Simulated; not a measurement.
# Single-point calculation of Zn$_{5}$Se$_{2}$S$_{3}$

- system: Zn$_{5}$Se$_{2}$S$_{3}$ (I-4m2, 10 atoms in the cell)
- method: DFT PBE, scalar-relativistic, plane waves, PAW, no spin polarisation

The structure was made by a generator, so it may or may not be a known phase. Figures and captions count atoms from 1; the log counts them from 0 in places.

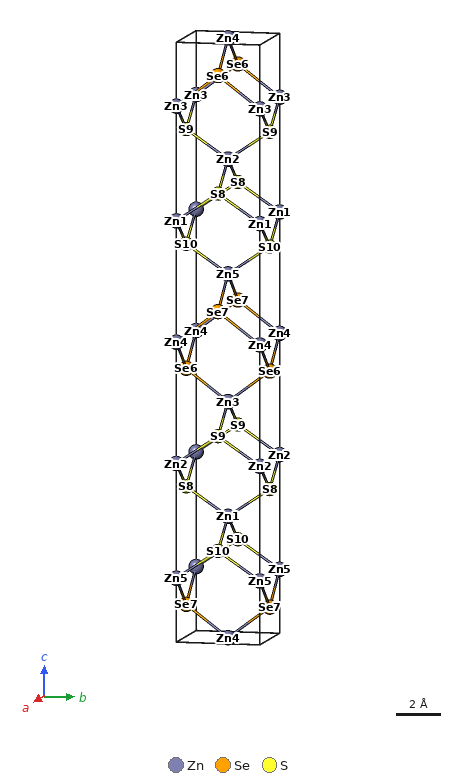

**Figure 1.** The structure (ball-and-stick view of the cell 2 times as large as that of the calculation, set on its symmetry axes, seen slightly off an axis; atoms are numbered from 1 in the order of the input). An atom can appear more than once, as a periodic image.

**The input**
```yaml
crystal:
  lattice:
    - [-1.9659730873, 1.9659730873, 13.8875554844]
    - [1.9659730873, -1.9659730873, 13.8875554844]
    - [1.9659730873, 1.9659730873, -13.8875554844]
  atoms:
    - { symbol: Zn, position: [0.7022378787, 0.7022378787, 0.0] }
    - { symbol: Zn, position: [0.2977621213, 0.2977621213, 0.0] }
    - { symbol: Zn, position: [0.8934763907, 0.8934763907, 0.0] }
    - { symbol: Zn, position: [0.5, 0.5, 0.0] }
    - { symbol: Zn, position: [0.1065236093, 0.1065236093, 0.0] }
    - { symbol: Se, position: [0.4467792615, 0.9467792615, 0.5] }
    - { symbol: Se, position: [0.0532207385, 0.5532207385, 0.5] }
    - { symbol: S, position: [0.25, 0.75, 0.5] }
    - { symbol: S, position: [0.8456196034, 0.3456196034, 0.5] }
    - { symbol: S, position: [0.6543803966, 0.1543803966, 0.5] }
basis:
  ecutwfc: 420
kpoints:
  mp_grid: { grid: [10, 10, 10] }
hamiltonian:
  xc: pbe
scf:
  occupations: { method: gaussian, width: 0.02 }
output:
  forces: false
  stress: false
  eigenvalues: true
  eigenstates:
    kpoints:
      - [0.0, 0.0, 0.0]
      - [-0.006257887, 0.006257887, 0.006257887]
      - [0.006257887, -0.006257887, -0.006257887]
      - [0.006257887, -0.006257887, 0.006257887]
      - [-0.006257887, 0.006257887, -0.006257887]
      - [0.044205462, 0.044205462, -0.044205462]
      - [-0.044205462, -0.044205462, 0.044205462]
      - [0.0, 0.0, 0.008849988]
      - [0.0, 0.0, -0.008849988]
      - [0.026832988, 0.035682976, -0.026832988]
      - [-0.026832988, -0.035682976, 0.026832988]
      - [0.035682976, 0.026832988, -0.026832988]
      - [-0.035682976, -0.026832988, 0.026832988]
      - [0.025522035, 0.025522035, -0.01829605]
      - [-0.025522035, -0.025522035, 0.01829605]
      - [0.0, 0.0, 0.0]
      - [-0.006257887, 0.006257887, 0.006257887]
      - [0.006257887, -0.006257887, -0.006257887]
      - [0.006257887, -0.006257887, 0.006257887]
      - [-0.006257887, 0.006257887, -0.006257887]
      - [0.044205462, 0.044205462, -0.044205462]
      - [-0.044205462, -0.044205462, 0.044205462]
      - [0.0, 0.0, 0.008849988]
      - [0.0, 0.0, -0.008849988]
      - [0.026832988, 0.035682976, -0.026832988]
      - [-0.026832988, -0.035682976, 0.026832988]
      - [0.035682976, 0.026832988, -0.026832988]
      - [-0.035682976, -0.026832988, 0.026832988]
      - [0.025522035, 0.025522035, -0.01829605]
      - [-0.025522035, -0.025522035, 0.01829605]
    e_range: [-3.03662, 3.03662]
checkpoint:
  read: start.run
  write: ck
  compress: false
  write_wavefunctions: false
  write_every: 100000
```

Run on 4 threads of Intel Xeon @ 2.50GHz (Skylake/Cascade Lake), 189 GiB of memory available, shared host.

Launch command:
```bash
dft run input.yaml --threads 4 --pin off --max-ram 8192MiB --backend cpu --events-out ev --progress --plain --runs-dir out
```

**What the program printed**
```
Warning: checkpoint.read: basis.xc_grid differs: saved 2, current 1 (points along each axis for each point of the dense box; where the key is left out runs that use forces, runs that use the stress, dielectric runs by a finite field, finite-displacement phonons, runs of phonons.displacement_patterns under a GGA or a meta-GGA, phonons by method: dfpt, dielectric runs by the response, runs on support functions, runs on PAW files under a meta-GGA or a hybrid on one, runs at kind: all_electron or under a hybrid on a GGA, runs under a text's formulas of a gradient, and runs on PAW files that evaluate rPW86 or Becke's exchange or LYP's correlation can take a finer level, which can go by the root key accuracy; a number is taken as typed: the saved number, typed, holds this deck to the state's level, where the deck is accepted there); the SCF iterates at this deck's level from the saved density; a trajectory continued from that state goes on on another energy surface; basis.xc_grid: 2, typed and accepted, keeps it on the saved one
Warning: checkpoint.read: basis.fft_grid_basis: the saved state records [[1, -1, 0], [0, 1, 0], [1, 0, 1]]; without it this run's FFT boxes would lie on [[1, 0, 1], [0, 1, 1], [0, 0, 1]]; this run lays them on the saved basis, on which the saved density and orbitals are stored
Engine: dft, x86_64-unknown-linux-gnu
Pseudopotentials: kind: paw
Pseudopotential: Zn, paw, valence charge 12, recommended cutoff 420 eV (normal), Zn.paw
Pseudopotential: Se, paw, valence charge 16, recommended cutoff 420 eV (normal), Se.paw
Pseudopotential: S, paw, valence charge 6, recommended cutoff 420 eV (normal), S.paw
Functional definition: PBE
  parameter kappa = 0.804
  parameter beta = 0.06672455060314922
  exchange = pbe_x(kappa = kappa, mu = beta*pi^2/3)
  correlation = pbe_c(beta = beta)
Crystal: 10 atoms, lattice volume = 214.704 Å³
Basis set: ecut = 420 eV, 4227 PW (Γ), FFT grids on a1−a2, a2, a1+a3
Bands: 66, of which v1, the nominal top of the filled ones, is band 55 counted from 1 (54 counted from 0)
Symmetry: 8 space group operations
Space group: I-4m2 (ITA 119), of the structure as read, at distance tolerance 6.0e-5 Å
k-points: 102 of 1000 (time reversal used)
Non-local potential: Zn, projectors of the file, l = 0: 2, l = 1: 2, l = 2: 3, l = 3: 1
Non-local potential: Se, projectors of the file, l = 0: 2, l = 1: 2, l = 2: 3, l = 3: 1
Non-local potential: S, projectors of the file, l = 0: 2, l = 1: 2, l = 2: 2
PAW form: soft (Blöchl's): semilocal exchange-correlation on the pseudo side does not see the compensation charge
PAW one-centre angular grid: Zn, 590 points (default); XC on 64 Gauss nodes
PAW one-centre angular grid: Se, 590 points (default); XC on 64 Gauss nodes
PAW one-centre angular grid: S, 110 points (default); XC on 64 Gauss nodes
Initial density: read from a saved state, or passed on in memory by an earlier SCF of this step, an earlier step, the calling program or the single point that the run made first
Initial wavefunctions: pseudopotential atomic-orbital guess
Functional: x = pbe(κ = 0.804, μ = 0.2195149727645171), c = pbe(β = 0.06672455060314922)
iter 1 solved again at ethr=3.97e-8 eV; its pass at ethr=3.10e-3 eV (dr2=4.37e-5 eV) is discarded
SCF iter   1: F=—  HF=-30247.195895 eV  |F-HF|=—  |Δ(HF+E_count)|=         —  Δρ=1.95e-6  dr2=9.00e-9  ethr=3.97e-8  ⟨swp⟩=4.0  Hψ=49980  notcnv=0  defer=5
preconditioner: auto → Resta (q_TF=auto, 2.441 Å⁻¹)  ε∞=6.2  [insulator: Δε(μ)=1.537 eV  Ē_g=10.558 eV  σ=0.020 eV  W_gap=1.00  n_scr=62 (ndim 8)  ℏωp=24.0 eV  f_vac=0.067  D(μ)=0.00/eV (n_scr^D=0)  ε∞_Penn≈6.2]
SCF iter   2: F=-30247.195895 eV  HF=-30247.195895 eV  |F-HF|=5.41e-9  |Δ(HF+E_count)|=   3.60e-8  Δρ=1.20e-6  dr2=3.74e-9  ethr=8.18e-12  ⟨swp⟩=6.3  Hψ=22060  notcnv=0
SCF 1 converged in 2 iterations: F = -30247.195895 eV  dr2 = 3.74e-9
  greatest PAW one-centre occupation: 1.000 electrons in one spin orbital (limit 2), on the Se atom at site 6 (counted from 0), in its partial waves of l = 2
NSCF: frozen V_eff on 30 k-points
SCF converged after 2 iterations
Free energy (F): -30247.195895 eV
Harris-Foulkes:  -30247.195895 eV  (|F-HF|=5.41e-9)
Internal energy: -30247.195895 eV  (E = F + TS)
E sigma→0 (E₀):  -30247.195895 eV
Fermi energy:    6.751901 eV
--- Per-component energies (eV) ---
  E_band       = -779.525006
  E_kinetic    = 1211.911706
  E_local      = -16341.555555  (includes V_loc(G=0)·N_el)
  E_nonlocal   = 1966.056938
  E_hartree    = 7333.380545
  E_xc         = -1184.332422
  E_vxc        = -716.727228  (∫ρ·V_xc dr)
  E_paw        = -14765.744765  (= ΣΔE_a)
  E_vpaw       = -1565.968972  (= ΣTr[D̂ρ^β])
  E_aug_tail   = -0.002958  (compensation charges beyond the density's cutoff)
  E_ewald      = -8466.909383
  E_smearing   = -0.000000  (= −TS)
  E_closure    = -0.000000  (closes the sum)
  Σ components = -30247.195895   (vs F -30247.195895, Δ=0.00e0)
--- Band table (eV; the first three rows and the last of 102) ---
  k-point 0: bands = ["-40.6679", "-40.6679", "-40.6670", "-40.6669", "-40.6667", "-40.6667", "-40.6556", "-40.6556", "-40.6515", "-40.6515", "-7.1393", "-6.7975", "-6.7815", "-6.1724", "-6.1332", "-0.5079", "-0.4943", "-0.4795", "-0.4795", "-0.4776", "-0.3926", "-0.3860", "-0.3860", "-0.3730", "-0.3264", "-0.3264", "-0.2117", "-0.2117", "-0.1610", "-0.1610", "-0.0596", "-0.0526", "-0.0451", "-0.0230", "-0.0164", "0.0053", "0.0228", "0.0343", "0.0348", "0.0655", "1.7120", "1.8304", "3.6718", "3.6718", "3.7908", "3.7929", "4.0679", "4.0679", "5.0119", "5.0119", "5.0462", "5.0462", "5.8599", "5.9835", "5.9835", "7.5201", "9.2693", "9.3679", "9.6667", "9.6789", "9.8098", "9.9962", "10.6670", "10.6827", "12.0491", "12.0491"]
  k-point 1: bands = ["-40.6679", "-40.6679", "-40.6669", "-40.6669", "-40.6668", "-40.6667", "-40.6556", "-40.6555", "-40.6515", "-40.6515", "-7.0489", "-6.7292", "-6.7123", "-6.1534", "-6.1231", "-0.4869", "-0.4777", "-0.4567", "-0.4558", "-0.4395", "-0.3836", "-0.3817", "-0.3671", "-0.3429", "-0.3261", "-0.3193", "-0.2284", "-0.2124", "-0.1692", "-0.1496", "-0.0584", "-0.0471", "-0.0431", "-0.0188", "-0.0159", "0.0019", "0.0133", "0.0265", "0.0796", "0.1065", "1.6494", "1.7471", "3.2623", "3.3003", "3.4763", "3.6013", "3.8802", "4.0684", "4.7178", "4.7326", "4.9301", "5.2642", "5.4578", "5.6035", "5.7034", "8.4520", "9.7523", "9.7617", "9.8196", "9.9671", "10.2506", "10.4540", "11.1847", "11.2117", "11.5488", "12.4171"]
  k-point 2: bands = ["-40.6680", "-40.6679", "-40.6669", "-40.6669", "-40.6668", "-40.6667", "-40.6554", "-40.6554", "-40.6516", "-40.6515", "-6.8003", "-6.5461", "-6.5262", "-6.1058", "-6.0992", "-0.4949", "-0.4195", "-0.3849", "-0.3813", "-0.3712", "-0.3542", "-0.3539", "-0.3112", "-0.3014", "-0.2973", "-0.2837", "-0.2550", "-0.2168", "-0.1327", "-0.0929", "-0.0710", "-0.0472", "-0.0273", "-0.0218", "-0.0120", "-0.0038", "0.0022", "0.0109", "0.1731", "0.1974", "1.4938", "1.5316", "2.5202", "2.5638", "3.0681", "3.1978", "3.7235", "3.8776", "4.0242", "4.0925", "4.1367", "5.0004", "5.0464", "5.3460", "5.3630", "9.6844", "10.0445", "10.0535", "10.6351", "10.9595", "11.0838", "11.3204", "11.5197", "12.1984", "12.2299", "12.5733"]
  k-point 101: bands = ["-40.6679", "-40.6679", "-40.6670", "-40.6669", "-40.6668", "-40.6668", "-40.6556", "-40.6556", "-40.6515", "-40.6515", "-7.0793", "-7.0072", "-6.4549", "-6.4538", "-6.0286", "-0.5081", "-0.4938", "-0.4783", "-0.4768", "-0.4768", "-0.4027", "-0.4027", "-0.3927", "-0.3749", "-0.2775", "-0.2775", "-0.2620", "-0.2620", "-0.1457", "-0.1457", "-0.0600", "-0.0448", "-0.0415", "-0.0400", "-0.0252", "-0.0183", "0.0115", "0.0167", "0.0363", "0.1685", "1.3482", "2.6754", "2.6832", "3.6296", "3.6296", "4.2501", "4.2501", "4.5796", "4.5796", "4.9627", "5.0554", "5.4454", "5.4454", "5.8730", "5.8730", "8.3891", "8.5215", "9.1606", "9.5494", "9.8454", "9.9218", "10.1390", "10.2418", "11.5486", "11.5864", "12.4204"]
```

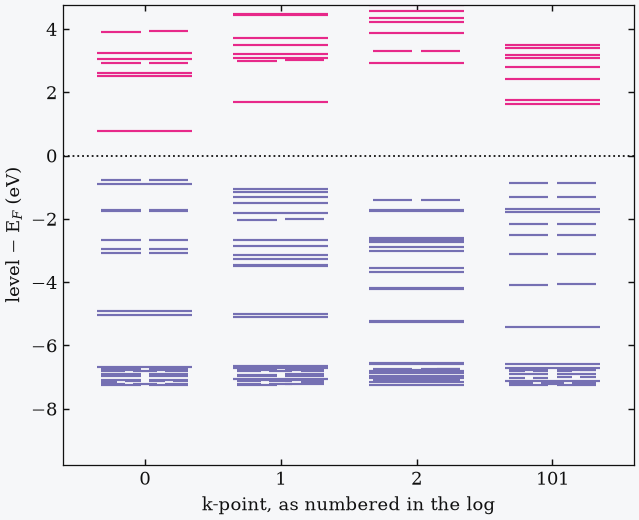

**Figure 2.** Kohn–Sham levels near the Fermi level (dotted) at the few k-points that the log prints; levels within 0.02 eV of each other stand side by side. Among these points the highest filled and lowest empty levels are 1.54 eV apart, which is the gap on the mesh.

**Summary**

- outcome: converged
- space group (tolerance 0.01 Å): I-4m2 (119)
- electrons treated: 110
- free energy: −30247.1959 eV
- Fermi energy: 6.752 eV
- gap on the k-point mesh: 1.54 eV
- wall time: 74 s (CPU time 4.8 min)
- peak memory: 1.3 GiB
